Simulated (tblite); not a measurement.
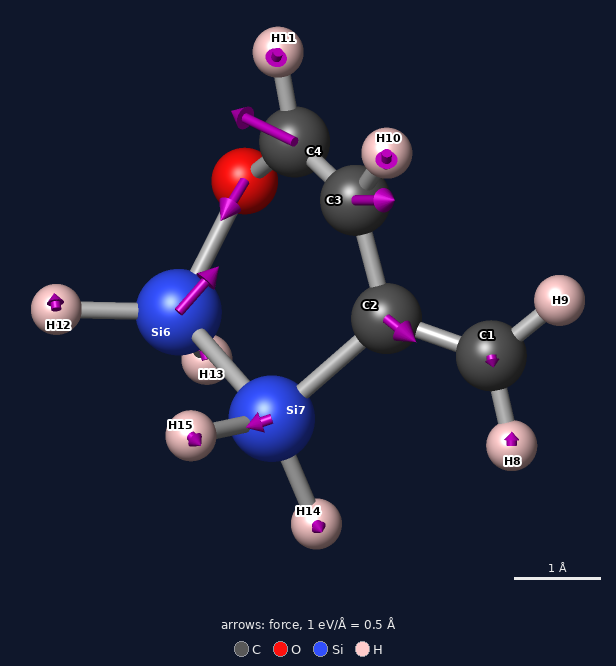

Starting geometry of C4H8OSi2 with the computed forces as purple arrows. A ball-and-stick model, seen at a tilt.

The calculation used GFN2-xTB geometry optimisation, gas phase (tblite). 

Is this structure relaxed? If not, where do the atoms go?

Answer. It isn't relaxed: the largest force vector, on a C atom, is 2.15 eV/Å. The final displacements have little in common with the starting forces (cosine between the two patterns 0.20). Over 106 geometry steps the energy falls by 11.6 kcal/mol. The largest move after the best rigid fit is that of an H atom, 0.86 Å. By element the largest moves are H 0.86 Å, O 0.64 Å, C 0.38 Å, Si 0.19 Å. Among the contacts that change: O–Si 1.734 → 1.642 Å, C–O 1.382 → 1.341 Å, C–Si 1.864 → 1.902 Å, Si–Si 2.259 → 2.296 Å. Bond angles that change, for instance: O–Si–H 113.9° → 100.9°, Si–Si–H 106.8° → 116.8°, Si–Si–H 105.7° → 115.2°. Among other motions, torsion angles change about C–O by about 50°, O–Si by about 40°, C–C by about 40°. Cost: 0.75 s on 1 thread of Arm Neoverse V1 (shared host).
